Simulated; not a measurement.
# Single-point calculation of LuAu (charge −4)

The run: single-point calculation of LuAu (Pm-3m, 2 atoms in the cell, total charge −4). Method and program: DFT, r2SCAN, plane waves, PAW, no spin polarisation.

The structure was built on a prototype by a generator; it need not be a known phase. Some settings of this run were made unusual or wrong on purpose. Figures and captions count atoms from 1; the log counts them from 0 in places.

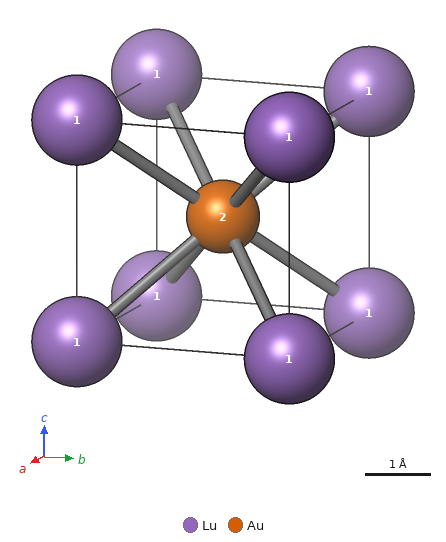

The structure (ball-and-stick view of the cell of the calculation, seen slightly off an axis; atoms are numbered from 1 in the order of the input).

Input file
```yaml
crystal:
  lattice:
    - [3.5053325704, 0.0, 0.0]
    - [0.0, 3.5053325704, 0.0]
    - [0.0, 0.0, 3.5053325704]
  atoms:
    - { symbol: Lu, position: [0.0, 0.0, 0.0] }
    - { symbol: Au, position: [0.5, 0.5, 0.5] }
basis:
  ecutwfc: 500
  ecutrho_ratio: 4
kpoints:
  mp_grid: { grid: [10, 10, 10] }
hamiltonian:
  xc: r2scan
scf:
  occupations: { method: gaussian, width: 0.05 }
  max_iter: 100
output:
  forces: true
  stress: true
total_charge: -4
```

Hardware: 2 threads of Arm Neoverse V2, 24 GiB of memory available, shared host.

Launch command:
```bash
dft run input.yaml --threads 2 --pin off --max-ram 2662MiB --backend cpu --events-out ev --progress --plain --runs-dir out
```

What the program printed
```
Engine: dft, aarch64-unknown-linux-gnu
Pseudopotentials: kind: paw
Pseudopotential: Lu, paw, valence charge 25, recommended cutoff 500 eV (meta_gga), Lu.paw
Pseudopotential: Au, paw, valence charge 19, recommended cutoff 500 eV (meta_gga), Au.paw
Functional definition: r2SCAN
  parameter k0 = 0.174
  parameter k1 = 0.065
  parameter a1 = 4.9479
  exchange = r2scan_x(k0 = k0, k1 = k1, a1 = a1)
  correlation = r2scan_c
Crystal: 2 atoms, lattice volume = 43.071 Å³
Basis set: ecut = 500 eV, 1045 PW (Γ), exchange–correlation on 108×108×108 points (64 copies of the dense FFT grid, shifted against one another)
Bands: 28, of which v1, the nominal top of the filled ones, is band 24 counted from 1 (23 counted from 0)
Symmetry: 48 space group operations
Space group: Pm-3m (ITA 221), of the structure as read, at distance tolerance 3.5e-5 Å
k-points: 56 of 1000
Non-local potential: Lu, projectors of the file, l = 0: 3, l = 1: 2, l = 2: 2, l = 3: 3
Non-local potential: Au, projectors of the file, l = 0: 3, l = 1: 2, l = 2: 2, l = 3: 1
PAW form: soft (Blöchl's): semilocal exchange-correlation on the pseudo side does not see the compensation charge
PAW frozen core: Lu, regenerated for the run's functional (the file was generated under x = pbe(κ = 0.804, μ = 0.2195149727645171), c = pbe(β = 0.06672455060314922))
PAW frozen core: Au, regenerated for the run's functional (the file was generated under x = pbe(κ = 0.804, μ = 0.2195149727645171), c = pbe(β = 0.06672455060314922))
PAW one-centre angular grid: Lu, 974 points (default); XC on 160 Gauss nodes
PAW one-centre angular grid: Au, 590 points (default); XC on 160 Gauss nodes
Initial density: superposition of atomic densities (neutral atoms scaled as one to the charged cell's electrons: chi_scale 0, normalization atom), corrected by the library's trained network
Initial wavefunctions: pseudopotential atomic-orbital guess
Functional: x = r2scan, c = r2scan; τ floored in thin density (d = 2e-4 eV/Å³)
SCF iter   1: F=—  HF=-28020.148793 eV  |F-HF|=—  |Δ(HF+E_count)|=         —  Δρ=2.50e0  dr2=2.16e3  dr2_τ=3.37e0  ethr=1.77e-3  ⟨swp⟩=8.3  Hψ=8971  notcnv=0
preconditioner: auto → Kerker (q_TF=auto, 2.778 Å⁻¹)  [metal: Δε(μ)=0.038 eV  Ē_g=16.257 eV  σ=0.050 eV  W_gap=0.40  n_scr=18 (ndim 8)  ℏωp=34.9 eV  f_vac=0.000  D(μ)=1.92/eV (n_scr^D=18)]
SCF iter   2: F=—  HF=-28434.285739 eV  |F-HF|=—  |Δ(HF+E_count)|=    4.14e2  Δρ=1.36e0  dr2=9.57e2  dr2_τ=8.64e1  ethr=1.77e-3  ⟨swp⟩=8.3  Hψ=11088  notcnv=0  defer=10
SCF iter   3: F=—  HF=-27951.545886 eV  |F-HF|=—  |Δ(HF+E_count)|=    4.83e2  Δρ=5.51e-1  dr2=7.85e1  dr2_τ=1.85e1  ethr=1.77e-3  ⟨swp⟩=7.7  Hψ=7948  notcnv=0  defer=17
SCF iter   4: F=—  HF=-27830.195582 eV  |F-HF|=—  |Δ(HF+E_count)|=    1.21e2  Δρ=1.60e-1  dr2=1.55e1  dr2_τ=7.15e0  ethr=1.77e-3  ⟨swp⟩=7.7  Hψ=7773  notcnv=0  defer=15
SCF iter   5: F=—  HF=-27832.731214 eV  |F-HF|=—  |Δ(HF+E_count)|=    2.54e0  Δρ=1.90e-1  dr2=1.31e1  dr2_τ=1.29e0  ethr=1.77e-3  ⟨swp⟩=5.5  Hψ=5281  notcnv=0  defer=14
SCF iter   6: F=—  HF=-27833.994878 eV  |F-HF|=—  |Δ(HF+E_count)|=    1.26e0  Δρ=9.09e-2  dr2=2.75e0  dr2_τ=1.00e-2  ethr=1.77e-3  ⟨swp⟩=5.5  Hψ=3898  notcnv=0  defer=13
SCF iter   7: F=—  HF=-27834.159553 eV  |F-HF|=—  |Δ(HF+E_count)|=   1.65e-1  Δρ=6.79e-2  dr2=1.45e0  dr2_τ=2.06e-2  ethr=1.77e-3  ⟨swp⟩=3.5  Hψ=3306  notcnv=0  defer=10
SCF iter   8: F=—  HF=-27833.501482 eV  |F-HF|=—  |Δ(HF+E_count)|=   6.58e-1  Δρ=2.83e-2  dr2=3.26e-1  dr2_τ=3.18e-3  ethr=1.77e-3  ⟨swp⟩=4.5  Hψ=3257  notcnv=0  defer=11
SCF iter   9: F=—  HF=-27833.441951 eV  |F-HF|=—  |Δ(HF+E_count)|=   5.95e-2  Δρ=1.33e-2  dr2=8.19e-2  dr2_τ=1.31e-3  ethr=6.80e-4  ⟨swp⟩=4.0  Hψ=2545  notcnv=0  defer=8
SCF iter  10: F=—  HF=-27833.424035 eV  |F-HF|=—  |Δ(HF+E_count)|=   1.79e-2  Δρ=1.52e-3  dr2=1.44e-3  dr2_τ=4.18e-4  ethr=1.71e-4  ⟨swp⟩=4.7  Hψ=3356  notcnv=0  defer=8
SCF iter  11: F=—  HF=-27833.422554 eV  |F-HF|=—  |Δ(HF+E_count)|=   1.48e-3  Δρ=8.69e-4  dr2=2.57e-4  dr2_τ=1.04e-5  ethr=3.00e-6  ⟨swp⟩=2.3  Hψ=3383  notcnv=0  defer=5
SCF iter  12: F=—  HF=-27833.422402 eV  |F-HF|=—  |Δ(HF+E_count)|=   1.52e-4  Δρ=5.02e-5  dr2=9.77e-7  dr2_τ=8.43e-8  ethr=5.36e-7  ⟨swp⟩=2.0  Hψ=2783  notcnv=0  defer=5
SCF iter  13: F=—  HF=-27833.422402 eV  |F-HF|=—  |Δ(HF+E_count)|=   2.31e-7  Δρ=1.91e-5  dr2=1.17e-7  dr2_τ=1.31e-8  ethr=2.04e-9  ⟨swp⟩=2.2  Hψ=2920  notcnv=0  defer=5
SCF iter  14: F=-27833.422402 eV  HF=-27833.422402 eV  |F-HF|=1.75e-9  |Δ(HF+E_count)|=   1.66e-8  Δρ=5.45e-6  dr2=7.96e-9  dr2_τ=6.73e-10  ethr=2.08e-10  ⟨swp⟩=10.0  Hψ=10538  notcnv=0
SCF 1 converged in 14 iterations: F = -27833.422402 eV  dr2 = 7.96e-9
  greatest PAW one-centre occupation: 1.001 electrons in one spin orbital (limit 2), on the Au atom at site 1 (counted from 0), in its partial waves of l = 1
```

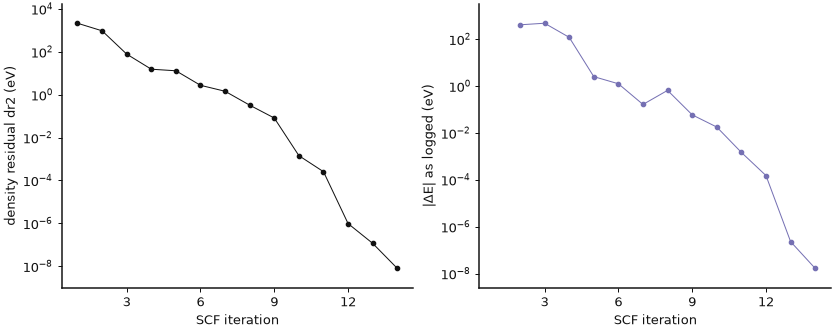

Convergence of the self-consistent field: density residual dr2 and size of the energy change against the SCF iteration. The residual falls at every step.

```
SCF converged after 14 iterations
Free energy (F): -27833.422402 eV
Harris-Foulkes:  -27833.422402 eV  (|F-HF|=1.75e-9)
Internal energy: -27833.419846 eV  (E = F + TS)
E sigma→0 (E₀):  -27833.421124 eV
Entropy (-TS):   -0.002556 eV (-1.278 meV/atom)
Fermi energy:    19.855542 eV
--- Per-component energies (eV) ---
  E_band       = -140.147547
  E_kinetic    = 1115.244164
  E_local      = -8133.240613  (includes V_loc(G=0)·N_el)
  E_nonlocal   = 665.584989
  E_hartree    = 3445.326687
  E_xc         = -480.602551
  E_vxc        = -670.793451  (∫ρ·V_xc dr)
  E_paw        = -17135.329533  (= ΣΔE_a)
  E_vpaw       = -50.001197  (= ΣTr[D̂ρ^β])
  E_aug_tail   = 0.000794  (compensation charges beyond the density's cutoff)
  E_vtau       = 42.410620  (kinetic-family band-sum trace: ∫τ·v_τ [+ j·A + Jᵃ·Aᵃ] dr)
  E_ewald      = -7310.904983
  E_core_change = 0.501199  (= ΣΔE_core)
  E_smearing   = -0.002556  (= −TS)
  E_closure    = -0.000000  (closes the sum)
  E_deformation_potential = -94.792899  (in the stress; not in F)
  Σ components = -27833.422402   (vs F -27833.422402, Δ=0.00e0)
--- Forces (eV/Å), atoms counted from 1 ---
  atom   1  Lu    -0.00000000    -0.00000000     0.00000000
  atom   2  Au    -0.00000000     0.00000000     0.00000000
  max |Σ_I F_I| component: 8.15e-30 eV/Å
--- Stress (GPa, compression-positive) ---
      -31.065604       0.000000       0.000000
        0.000000     -31.065604       0.000000
        0.000000       0.000000     -31.065604
  P = ⅓ Tr σ = -31.0656 GPa (-310.656 kbar)
```

Outcome

```csv
quantity,value
outcome,converged
space group (tolerance 0.01 Å),Pm-3m (221)
electrons treated,48
free energy,−27833.4224 eV
Fermi energy,19.856 eV
pressure,−31.07 GPa
largest force (length of the vector),under 0.001 eV/Å
wall time,8.3 s (CPU time 16 s)
peak memory,0.46 GiB
```

A setting was made wrong on purpose: a charge that the system can't hold (`total_charge`). The cell cannot bind or give up so many electrons; the background charge dominates. The program still converged, but the numbers can't be taken as results for the intended system.
